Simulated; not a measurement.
# Geometry relaxation of CH8FNSi2

- system: CH8FNSi2
- method: RKS BHLYP-D4/6-31G

It belongs to a series of runs on one base structure; here: end point A relaxed.

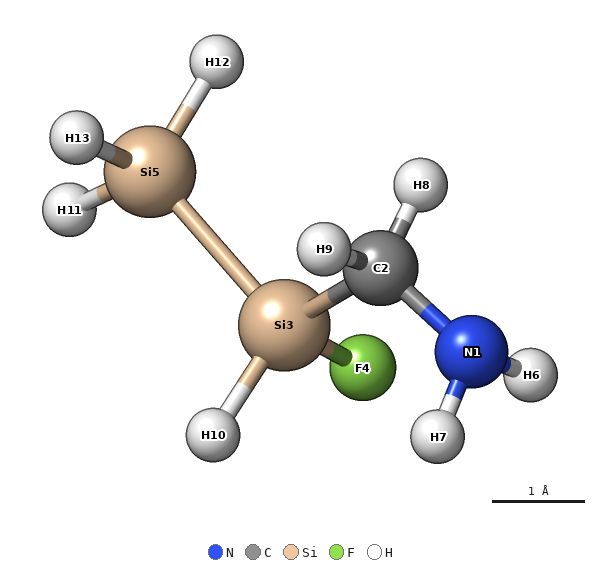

Fig. 1: The structure as given in the input (ball-and-stick view, seen at a tilt; atoms are numbered from 1 in the order of the input). Bond lengths as drawn: C–H 1.05 to 1.14 Å, C–N 1.41 Å, C–Si 1.86 Å, F–Si 1.55 Å, H–N 1.05 to 1.06 Å, H–Si 1.45 to 1.52 Å and Si–Si 2.33 Å.

### Input
```yaml
crystal:
  periodic: [false, false, false]
  atoms:
    - { symbol: "N", position_ang: [-1.6336, 1.6439, 0.6707] }
    - { symbol: C, position_ang: [-0.8624, 0.4743, 0.7905] }
    - { symbol: Si, position_ang: [0.3341, 0.2596, -0.623] }
    - { symbol: F, position_ang: [-0.3771, 0.3658, -1.9937] }
    - { symbol: Si, position_ang: [1.4001, -1.7936, -0.3894] }
    - { symbol: H, position_ang: [-2.192, 1.6821, -0.2291] }
    - { symbol: H, position_ang: [-1.066, 2.5238, 0.6272] }
    - { symbol: H, position_ang: [-1.4918, -0.3695, 0.8287] }
    - { symbol: H, position_ang: [-0.3234, 0.5387, 1.7898] }
    - { symbol: H, position_ang: [1.3587, 1.374, -0.5634] }
    - { symbol: H, position_ang: [2.3751, -2.0289, -1.4385] }
    - { symbol: H, position_ang: [0.422, -2.8852, -0.3651] }
    - { symbol: H, position_ang: [2.0767, -1.8198, 0.9101] }
basis:
  gaussian: { orbitals: "6-31G" }
hamiltonian:
  xc: bhlyp
  dispersion: d4
relax:
  f_tol: 0.02
  max_steps: 50
```

Hardware: 1 thread of Arm Neoverse V1, 24 GiB of memory available, shared host.

Run as:
```bash
dft run input.yaml --threads 1 --pin off --max-ram 2048MiB --backend cpu --events-out ev --progress --plain --runs-dir out
```

### What the program printed
```
Error: YAML parse error: error: line 20 column 7: hamiltonian.xc: unknown variant `bhlyp`, expected one of `lda`, `lda-pw`, `pw92`, `pbe`, `pbesol`, `rpbe`, `revpbe`, `blyp`, `pbe0`, `revpbe0`, `b3lyp`, `b3lyp5`, `hse06`, `wpbeh`, `hiss`, `lc_wpbe`, `cam_b3lyp`, `hf`, `r2scan`, `r2scanh`, `r2scan0`, `r2scan50`
  --> <input>:20:7
   |
18 |   gaussian: { orbitals: "6-31G" }
19 | hamiltonian:
20 |   xc: bhlyp
   |       ^ hamiltonian.xc: unknown variant `bhlyp`, expected one of `lda`, `lda-pw`, `pw92`, `pbe`, `pbesol`, `rpbe`, `revpbe`, `blyp`, `pbe0`, `revpbe0`, `b3lyp`, `b3lyp5`, `hse06`, `wpbeh`, `hiss`, `lc_wpbe`, `cam_b3lyp`, `hf`, `r2scan`, `r2scanh`, `r2scan0`, `r2scan50`
21 |   dispersion: d4
22 | relax:
   |
```

### What the run reported

| quantity | value |
| --- | --- |
| outcome | refused by the program |

### What went wrong

The program refused the input: “YAML parse error: error: line 20 column 7: hamiltonian.xc: unknown variant `bhlyp`, expected one of `lda`, `lda-pw`, `pw92`, `pbe`, `pbesol`, `rpbe`, `revpbe`, `blyp`, `pbe0`, `revpbe0`, `b3lyp`, `b3lyp5`, `hse06`, `wpbeh`, `hiss`, `lc_wpbe`, `cam_b3lyp`, `hf`, `r2scan`, `r2scanh`, `r2scan0`, `r2scan50` --> …”

Run time: the BHLYP-D4/6-31G relaxation behind this (13 atoms in its input) lasted 0.01 s of wall time on one thread of Arm Neoverse V1. The machine was shared with other jobs. The program was a development build.
